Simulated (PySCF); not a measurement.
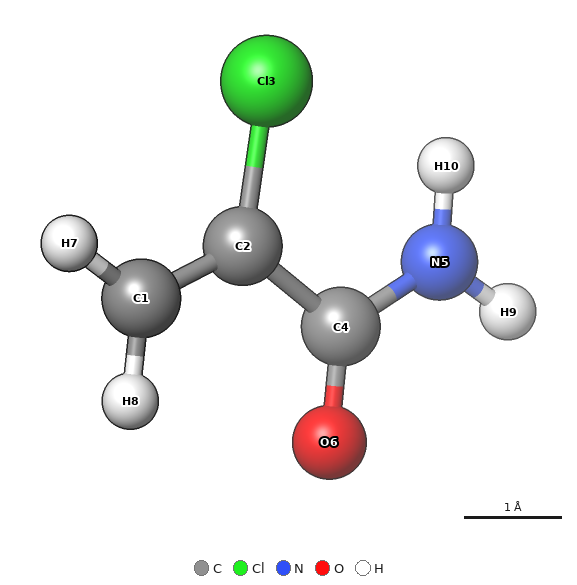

Figure 1. The structure as given in the input (ball-and-stick view, seen at a tilt; atoms are numbered from 1 in the order of the input).

C₃H₄ClNO: NMR shielding calculation

- system: C₃H₄ClNO
- method: common gauge origin KT3/3-21G NMR shielding, non-relativistic, gas phase (PySCF 2.14.0)

Some settings of this run were made unusual or wrong on purpose. The geometry comes from this level: GFN2-xTB. Figures and captions count atoms from 1; the log counts them from 0 in places.

Input:
```
{"job": {"kind": "nmr", "xc": "KT3", "basis": "3-21G", "pop": false, "gauge": [2, 0, 0], "scf": {"max_cycle": 96}}, "charge": 0, "multiplicity": 1}
C      1.764933    -0.479087    -0.062919
C      0.493028    -0.389823     0.296500
Cl    -0.121357    -1.297952     1.639333
C     -0.466686     0.496679    -0.441917
N     -1.729885     0.501577     0.022627
O     -0.099808     1.154209    -1.391296
H      2.477555    -1.104896     0.444185
H      2.103020     0.102351    -0.903493
H     -2.411148     1.079728    -0.439036
H     -2.000769    -0.058132     0.813489
```

The first line tells a small driver script what to run in PySCF; the rest is the geometry in Å.

Run as:
```bash
OMP_NUM_THREADS=1 python <driver script> task.json out
```

Output:
```
final grid: 89064 points
cycle   1  E = -709.8331275827  dE =  6.405e-01  |g| = 9.531e-01  |ddm| = 3.574e+00
cycle   2  E = -707.6147632757  dE =  2.218e+00  |g| = 3.007e+00  |ddm| = 7.148e+00
cycle   3  E = -709.9819695553  dE = -2.367e+00  |g| = 3.873e-01  |ddm| = 6.621e+00
cycle   4  E = -710.0093372869  dE = -2.737e-02  |g| = 2.478e-01  |ddm| = 7.622e-01
cycle   5  E = -710.0213029986  dE = -1.197e-02  |g| = 9.367e-02  |ddm| = 3.171e-01
cycle   6  E = -710.0234726131  dE = -2.170e-03  |g| = 2.872e-02  |ddm| = 1.435e-01
cycle   7  E = -710.0236691897  dE = -1.966e-04  |g| = 1.150e-02  |ddm| = 3.520e-02
cycle   8  E = -710.0237025812  dE = -3.339e-05  |g| = 2.537e-03  |ddm| = 1.284e-02
cycle   9  E = -710.0237042317  dE = -1.651e-06  |g| = 5.074e-04  |ddm| = 4.535e-03
cycle  10  E = -710.0237042893  dE = -5.758e-08  |g| = 1.991e-04  |ddm| = 8.045e-04
cycle  11  E = -710.0237043002  dE = -1.099e-08  |g| = 4.986e-05  |ddm| = 3.636e-04
cycle  12  E = -710.0237043010  dE = -7.815e-10  |g| = 7.810e-06  |ddm| = 8.852e-05
converged SCF energy = -710.0237043010

GIAO shielding tensors (ppm)
atom      isotropic    diamagn.    paramagn.     s11        s22        s33       span
  0 C      239.371     462.429    -223.057    159.350    194.973    363.792    204.442
  1 C      285.639     532.327    -246.688    158.734    285.333    412.850    254.115
  2 Cl     770.300    1168.239    -397.939    573.791    707.084   1030.024    456.233
  3 C      224.602     481.246    -256.643    137.812    210.226    325.770    187.958
  4 N      152.031     303.553    -151.522    -67.461    225.250    298.304    365.766
  5 O       79.027     474.785    -395.759   -237.030    101.387    372.723    609.753
  6 H       99.588     127.288     -27.700     35.619    120.799    142.346    106.727
  7 H      116.625     162.220     -45.594     69.655    130.557    149.664     80.009
  8 H     -132.592    -206.548      73.956   -311.766   -184.290     98.279    410.046
  9 H      -38.598     -61.260      22.662   -232.853    -67.151    184.210    417.062
```

Outcome:

| quantity | value |
| --- | --- |
| outcome | converged |
| total energy | −710.023704 hartree |
| HOMO | −5.89 eV |
| LUMO | −1.79 eV |
| dipole moment | 1.70 D |
| isotropic shielding, C | 224.6 to 285.6 ppm |
| isotropic shielding, Cl | 770.3 ppm |
| isotropic shielding, N | 152.0 ppm |
| isotropic shielding, O | 79.0 ppm |
| isotropic shielding, H | −132.6 to 116.6 ppm |
| hardware | 1 CPU thread, shared host |
| wall time | 3.8 s |
| peak memory | 0.54 GiB |

Diagnosis:

Some settings of this run were drawn to be unusual or wrong; see gauge = [2, 0, 0]. It converged; results that depend on the unusual settings are not reference values.

Hardware: one thread of Arm Neoverse V2. The machine was shared with other jobs.
